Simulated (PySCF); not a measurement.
System: C₆H₁₁BClN.

Input file:

```
{"job": {"kind": "nmr", "xc": "PBE0", "basis": "pcSseg-1"}, "charge": 0, "multiplicity": 1}
C      3.820088    -0.206696     0.036733
C      2.470885    -0.397248    -0.399267
N      1.389893    -0.558361    -0.755974
B     -0.007288    -0.723362    -1.179477
C     -0.809998     0.549954    -0.513833
C     -0.981745     0.488763     1.019995
C     -2.445006     0.068143     0.822892
C     -2.341719     0.514218    -0.634209
Cl    -3.067587    -0.577255    -1.830673
H      4.249668    -1.161960     0.339312
H      3.838093     0.478261     0.884702
H      4.415007     0.212769    -0.774769
H      0.010080    -0.680580    -2.369029
H     -0.351967    -1.776306    -0.745943
H     -0.389288     1.492973    -0.873569
H     -0.353483    -0.230462     1.543273
H     -0.887275     1.461006     1.504494
H     -3.196679     0.572429     1.428337
H     -2.578027    -1.007781     0.907616
H     -2.788800     1.492173    -0.823344
```

Command:

```sh
OMP_NUM_THREADS=1 python probes_run.py task.json out
```

Geometry: GFN2-xTB.

The calculation used PBE0/pcSseg-1, SCF density, gas phase, non-relativistic (PySCF 2.14.0).

Predict the electron density and electron localisation function between the atoms.

Answer. C–N (1.15 Å): the density is about 3.4 e/Å³ at the midpoint; the ELF peaks at about 0.85 between the atoms; a multiple bond.
C–C (1.43 Å): ρ is about 1.9 e/Å³ halfway; the ELF peaks at about 0.95 between the atoms, as expected for a covalent bond.
B–N (1.47 Å): the density is about 1.5 e/Å³ at the midpoint; the ELF peaks at about 0.95 between the atoms; a shared but strongly polarised pair.
C–B (1.65 Å): ρ at the midpoint is about 1.2 e/Å³; the ELF peaks at about 0.95 between the atoms (localised, covalent bonding).

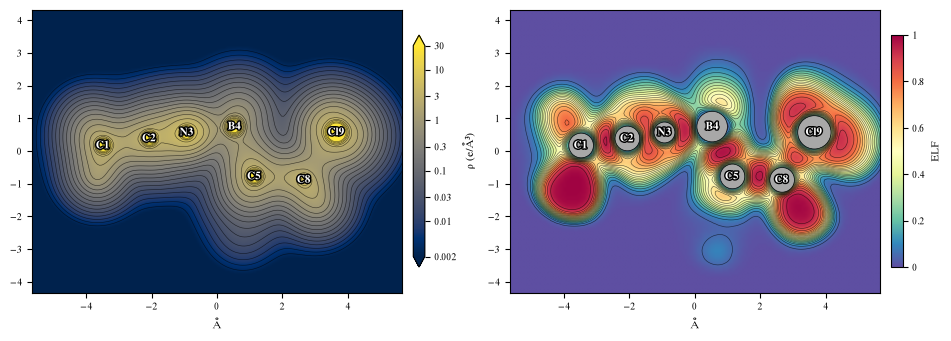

Computed electron density and electron localisation function on the plane of atoms N3, B4 and C5, in this order. Grey discs cover the atomic cores in the ELF map. 

The PBE0/pcSseg-1 NMR shielding run behind this (20 atoms in its input) took 98 s on one thread of Arm Neoverse N1, with a peak memory of 1 GiB. The host was shared, so the time is rough.
